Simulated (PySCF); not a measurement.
Geometry relaxation, with input and output: C2H7NOSi

C2H7NOSi, computed with PBE0-D3(BJ)/def2-SVP geometry optimisation, gas phase (PySCF 2.14.0).

It belongs to a series of runs on one base structure; here: H on Si replaced by NHCOCH3.

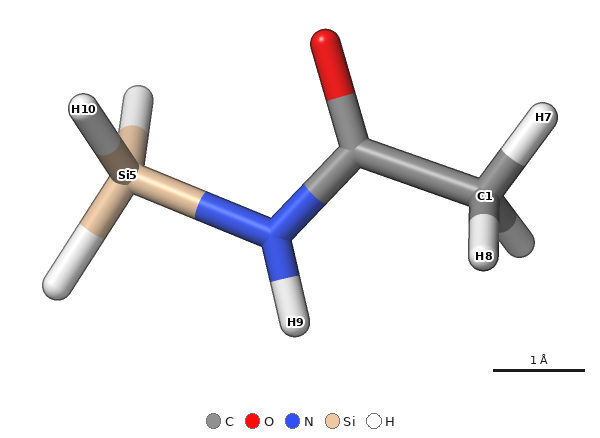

Figure 1. The starting structure (stick view, seen at a tilt; atoms are numbered from 1 in the order of the input).

### Input file
```
{"job": {"xc": "PBE0", "basis": "def2-SVP", "d3": "d3bj", "grid": 1, "shake": 0.01, "kind": "geom"}, "charge": 0, "multiplicity": 1}
C      1.987320     0.249850     0.278280
C      0.462230     0.332460     0.426190
O     -0.127220     1.020980     1.242470
N     -0.237440    -0.414250    -0.413470
Si    -2.007200    -0.260280    -0.176330
H      2.243320     0.637180    -0.718060
H      2.448750     0.896390     1.028530
H      2.326040    -0.746130     0.377850
H      0.185720    -0.983810    -1.080040
H     -2.338760    -0.728600     1.181070
H     -2.525530    -1.161290    -1.191700
H     -2.377540     1.129250    -0.419690
```

The first line tells a small driver script what to run in PySCF; the rest is the geometry in Å.

Run on 1 CPU thread, shared host.

Run as:
```bash
OMP_NUM_THREADS=1 python <driver script> task.json out
```

### Log
```
step   0  E = -499.32142517  max force = 0.045710
step   1  E = -499.32822165  max force = 0.008425
step   2  E = -499.32858277  max force = 0.004780
step   3  E = -499.32861906  max force = 0.001398
step   4  E = -499.32864215  max force = 0.000735
step   5  E = -499.32864079  max force = 0.001002
step   6  E = -499.32864693  max force = 0.000102
optimisation converged
```

### Trajectory as extended XYZ (Å, eV, eV/Å), 7 frames, from step=0 to step=6
```
12
Properties=species:S:1:pos:R:3:forces:R:3 step=0 energy=-13587.22805
C     1.9873    0.2498    0.2783   -1.2780   1.9350   0.0179
C     0.4622    0.3325    0.4262    1.6585   0.5030   0.7810
O    -0.1272    1.0210    1.2425    0.1965   0.2361   0.2190
N    -0.2374   -0.4143   -0.4135   -2.3505   0.1273   0.2260
Si   -2.0072   -0.2603   -0.1763    1.0705   0.0299   0.4054
H     2.2433    0.6372   -0.7181    0.1458  -0.0923  -0.0636
H     2.4487    0.8964    1.0285    0.0952  -0.0011   0.1234
H     2.3260   -0.7461    0.3779    0.5383  -1.5206   0.1186
H     0.1857   -0.9838   -1.0800    0.9980  -1.1471  -1.3524
H    -2.3388   -0.7286    1.1811   -0.2527  -0.0757   0.1802
H    -2.5255   -1.1613   -1.1917   -0.4576  -0.4504  -0.5401
H    -2.3775    1.1293   -0.4197   -0.3639   0.4560  -0.1154
12
Properties=species:S:1:pos:R:3:forces:R:3 step=1 energy=-13587.41299
C     1.9638    0.2862    0.2415    0.1909  -0.4333   0.1111
C     0.4751    0.3586    0.4606   -0.1573  -0.1282  -0.2886
O    -0.0418    1.0535    1.3115   -0.0704  -0.0056   0.0197
N    -0.3040   -0.4001   -0.3857    0.2764  -0.1672  -0.1177
Si   -2.0651   -0.3186   -0.2319   -0.1142   0.1148   0.0917
H     2.2265    0.6376   -0.7662   -0.0083   0.0306  -0.0588
H     2.4675    0.9092    0.9874    0.0132   0.0310   0.0246
H     2.3272   -0.7613    0.3353   -0.1339   0.3489  -0.0308
H     0.1606   -0.9916   -1.0777   -0.1683   0.2524   0.2662
H    -2.5345   -0.7780    1.1055    0.0462  -0.0339  -0.0190
H    -2.5963   -1.2375   -1.2869    0.0934   0.0202   0.0262
H    -2.5663    1.0632   -0.4818    0.0323  -0.0299  -0.0246
12
Properties=species:S:1:pos:R:3:forces:R:3 step=2 energy=-13587.42282
C     1.9566    0.2829    0.2485    0.0409  -0.0393   0.0594
C     0.4611    0.3536    0.4333    0.0597  -0.2268  -0.2458
O    -0.0829    1.0419    1.2732   -0.0459   0.0856   0.0834
N    -0.2989   -0.4123   -0.4152    0.0923   0.0399   0.0676
Si   -2.0528   -0.3091   -0.2184   -0.1134   0.0556   0.0481
H     2.2374    0.6333   -0.7566   -0.0064   0.0116   0.0025
H     2.4426    0.9112    1.0035   -0.0002   0.0110  -0.0091
H     2.3154   -0.7548    0.3523   -0.0378   0.0564  -0.0048
H     0.1582   -0.9977   -1.1058   -0.0072   0.0584   0.0461
H    -2.4881   -0.7769    1.1262    0.0135  -0.0236  -0.0127
H    -2.5908   -1.2260   -1.2669   -0.0002  -0.0129  -0.0126
H    -2.5451    1.0749   -0.4625    0.0047  -0.0158  -0.0221
12
Properties=species:S:1:pos:R:3:forces:R:3 step=3 energy=-13587.42380
C     1.9626    0.2795    0.2502   -0.0289   0.0279  -0.0544
C     0.4664    0.3548    0.4269    0.0161   0.0129   0.0185
O    -0.0661    1.0534    1.2679   -0.0675   0.0348   0.0437
N    -0.3049   -0.4043   -0.4121    0.0397   0.0432   0.0632
Si   -2.0627   -0.3089   -0.2160    0.0160   0.0173   0.0099
H     2.2470    0.6265   -0.7556    0.0082  -0.0040   0.0089
H     2.4472    0.9108    1.0039   -0.0274  -0.0020  -0.0115
H     2.3140   -0.7559    0.3591    0.0292  -0.0681   0.0009
H     0.1504   -0.9848   -1.1035    0.0271  -0.0539  -0.0719
H    -2.4928   -0.7909    1.1243    0.0033  -0.0017   0.0027
H    -2.5842   -1.2293   -1.2700   -0.0146  -0.0070  -0.0056
H    -2.5641    1.0700   -0.4635   -0.0013   0.0006  -0.0044
12
Properties=species:S:1:pos:R:3:forces:R:3 step=4 energy=-13587.42443
C     1.9604    0.2790    0.2494   -0.0099   0.0274   0.0121
C     0.4648    0.3552    0.4288   -0.0378  -0.0173  -0.0311
O    -0.0766    1.0514    1.2671    0.0230   0.0152   0.0221
N    -0.3010   -0.4056   -0.4130    0.0052  -0.0009   0.0147
Si   -2.0591   -0.3078   -0.2152    0.0084   0.0075   0.0045
H     2.2446    0.6262   -0.7562   -0.0013   0.0008   0.0035
H     2.4437    0.9112    1.0025    0.0037   0.0019  -0.0007
H     2.3130   -0.7575    0.3582    0.0057  -0.0177   0.0031
H     0.1554   -0.9860   -1.1056    0.0052  -0.0139  -0.0238
H    -2.4871   -0.7889    1.1262    0.0021  -0.0017   0.0003
H    -2.5863   -1.2279   -1.2676   -0.0040  -0.0008   0.0006
H    -2.5590    1.0717   -0.4629   -0.0003  -0.0005  -0.0052
12
Properties=species:S:1:pos:R:3:forces:R:3 step=5 energy=-13587.42440
C     1.9584    0.2808    0.2508    0.0089  -0.0194  -0.0012
C     0.4623    0.3512    0.4251    0.0515  -0.0104  -0.0140
O    -0.0784    1.0467    1.2649   -0.0311  -0.0188  -0.0219
N    -0.2996   -0.4113   -0.4187   -0.0113   0.0159   0.0290
Si   -2.0564   -0.3067   -0.2145   -0.0213  -0.0027  -0.0005
H     2.2451    0.6300   -0.7531    0.0015  -0.0002  -0.0043
H     2.4364    0.9144    1.0060    0.0033   0.0014   0.0024
H     2.3153   -0.7553    0.3602   -0.0038   0.0143  -0.0017
H     0.1554   -0.9923   -1.1132   -0.0014   0.0233   0.0183
H    -2.4801   -0.7845    1.1296    0.0014  -0.0020  -0.0026
H    -2.5935   -1.2261   -1.2630    0.0011   0.0008   0.0017
H    -2.5521    1.0743   -0.4624    0.0011  -0.0020  -0.0053
12
Properties=species:S:1:pos:R:3:forces:R:3 step=6 energy=-13587.42456
C     1.9598    0.2801    0.2501   -0.0023   0.0011  -0.0001
C     0.4638    0.3529    0.4265    0.0029  -0.0052  -0.0015
O    -0.0772    1.0482    1.2661   -0.0017   0.0021   0.0001
N    -0.3006   -0.4084   -0.4156    0.0012  -0.0025   0.0052
Si   -2.0582   -0.3072   -0.2146   -0.0007   0.0009   0.0020
H     2.2455    0.6286   -0.7544    0.0006  -0.0005  -0.0007
H     2.4403    0.9130    1.0045    0.0000   0.0001   0.0000
H     2.3149   -0.7562    0.3591    0.0001   0.0002   0.0003
H     0.1548   -0.9885   -1.1099   -0.0002   0.0042  -0.0028
H    -2.4836   -0.7863    1.1283    0.0004   0.0001  -0.0003
H    -2.5905   -1.2277   -1.2643   -0.0004  -0.0003   0.0006
H    -2.5563    1.0726   -0.4643    0.0000  -0.0002  -0.0027
```

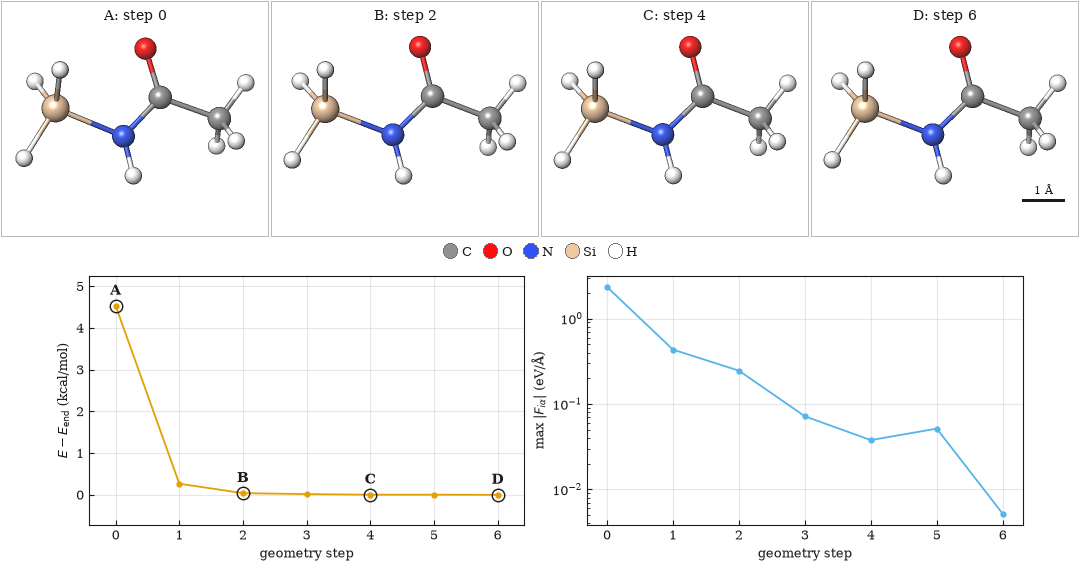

Figure 2. Frames of the relaxation (ball-and-stick view, seen at a tilt) above the curves, on which the letters mark them (steps are counted from 0).

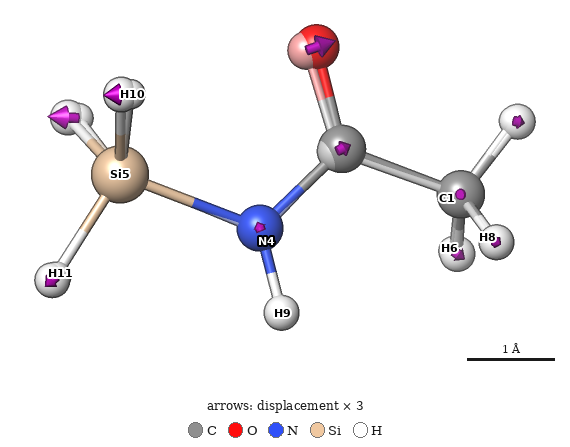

Figure 3. Start (faint) and end (solid) with the displacements as pink arrows, magnified 3 times (ball-and-stick view, seen at a tilt). The two geometries are laid on each other by the best rigid fit. The largest moves after the best rigid fit, 0.13 Å, are those of O3 and H12. By element the largest moves are H 0.13 Å, O 0.12 Å, C 0.06 Å, N 0.04 Å, Si 0.02 Å. Distances before and after: C2–N4 1.324 → 1.369 Å, C1–H8 1.057 → 1.101 Å, Si5–H11 1.453 → 1.494 Å, N4–H9 0.974 → 1.013 Å. Among the angles that change: C2–N4–Si5 112.9° → 116.9°, N4–Si5–H12 108.1° → 111.5°, N4–Si5–H10 108.5° → 111.6°. After 6 geometry steps the energy has fallen by 4.53 kcal/mol. The largest force component goes from 2.4 to 0.0052 eV/Å. (Atoms are counted from 1 in the order of the input.)

### Results in brief

```json
{"quantity": "outcome", "value": "converged"}
{"quantity": "total energy", "value": "−499.328647 hartree"}
{"quantity": "dipole moment", "value": "3.51 D"}
{"quantity": "point group", "value": "C1"}
{"quantity": "wall time", "value": "28 s"}
{"quantity": "peak memory", "value": "0.44 GiB"}
```

Hardware used: one thread of Arm Neoverse V2. The machine was shared with other jobs.
